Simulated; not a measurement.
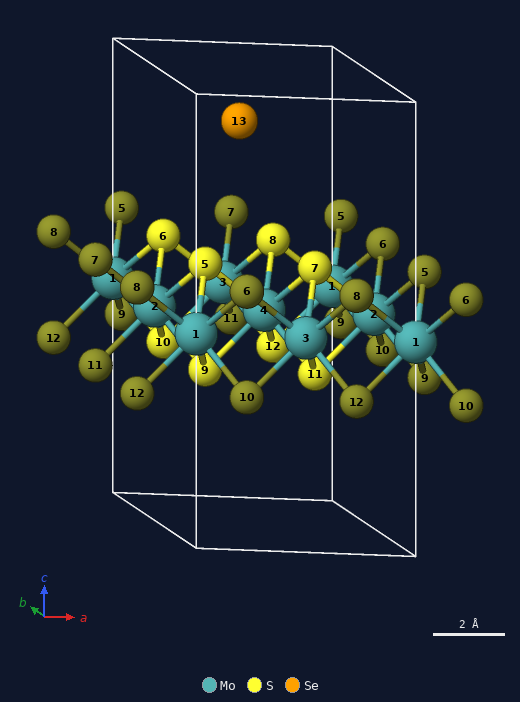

*The input geometry (ball-and-stick view of the cell of the calculation, with the vacuum cut short, seen slightly off an axis; neighbours outside the cell are drawn fainter; atoms are numbered from 1 in the order of the input). An atom can appear more than once, as a periodic image.*

## Mo4SeS8: single-point calculation (part 1 of 3)

System: Mo4SeS8 (slab, 13 atoms in the cell).
Method: DFT PBE+D3(BJ), scalar-relativistic, plane waves, PAW, PAW set soft_1.

The run did not end well. Figures and captions count atoms from 1; the log counts them from 0 in places.

The program's output
```
Engine: dft, aarch64-unknown-linux-gnu
Pseudopotentials: kind: paw
Pseudopotential: Mo, paw, valence charge 14, recommended cutoff 420 eV (normal), [file]
Pseudopotential: S, paw, valence charge 6, recommended cutoff 420 eV (normal), [file]
Pseudopotential: Se, paw, valence charge 16, recommended cutoff 420 eV (normal), [file]
Functional definition: PBE
  parameter kappa = 0.804
  parameter beta = 0.06672455060314922
  exchange = pbe_x(kappa = kappa, mu = beta*pi^2/3)
  correlation = pbe_c(beta = beta)
Crystal: 13 atoms, lattice volume = 693.863 Å³
Basis set: ecut = 420 eV, 13555 PW (Γ), exchange–correlation on 90×90×270 points (8 copies of the dense FFT grid, shifted against one another)
Bands: 74, of which v1, the nominal top of the filled ones, is band 60 counted from 1 (59 counted from 0)
Symmetry: 2 space group operations
k-points: 13 of 36 (time reversal used)
Non-local potential: Mo, projectors of the file, l = 0: 3, l = 1: 2, l = 2: 2, l = 3: 1
Non-local potential: S, projectors of the file, l = 0: 2, l = 1: 2, l = 2: 1
Non-local potential: Se, projectors of the file, l = 0: 2, l = 1: 2, l = 2: 3, l = 3: 1
PAW form: soft (Blöchl's): semilocal exchange-correlation on the pseudo side does not see the compensation charge
PAW one-centre angular grid: Mo, 590 points (default); XC on 64 Gauss nodes
PAW one-centre angular grid: S, 110 points (default); XC on 64 Gauss nodes
PAW one-centre angular grid: Se, 590 points (default); XC on 64 Gauss nodes
Starting moments: Σ|m| = 2 μB on 1 of 13 sites
Initial wavefunctions: pseudopotential atomic-orbital guess
Functional: x = pbe(κ = 0.804, μ = 0.2195149727645171), c = pbe(β = 0.06672455060314922)
```

The PBE+D3(BJ) single point behind this (13 atoms in its input) was stopped at its time limit after 9.4 min of wall time on 4 threads of Arm Neoverse N1, with a peak memory of 2.4 GiB. The command was `dft run input.yaml --threads 4 --pin off --max-ram 12288MiB --backend cpu --events-out ev --progress --plain --runs-dir out`. The host was shared, and the program was a development build.
